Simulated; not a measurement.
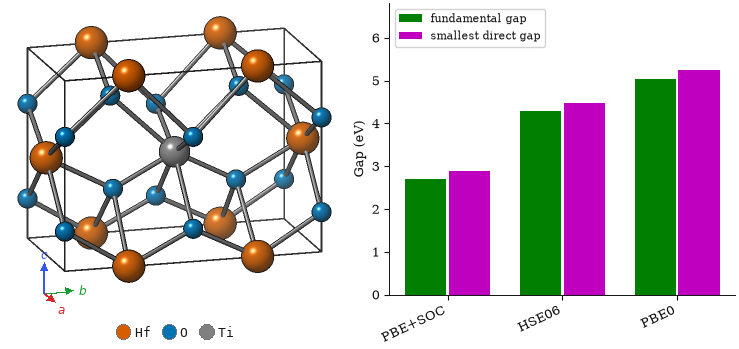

Gaps of Hf₃TiO₈, space group Pmm2 (No. 25), 12 atoms in the cell, tetragonal host type, at several levels of theory on one cell (plane waves and PAW; edges over the mesh and the special points).

How does the gap depend on the level, and does its kind change?

Answer. In rising order: PBE+SOC 2.71 eV, HSE06 4.28 eV and PBE0 5.05 eV. It is indirect at every level.

Run times: 3 timed runs behind this (inputs of 12 atoms) needed 14 to 91 s of wall time each, on one NVIDIA H100 GPU, with 2 threads of AMD EPYC 7R13 (Zen 3). The machines were shared, and the program was a development build.
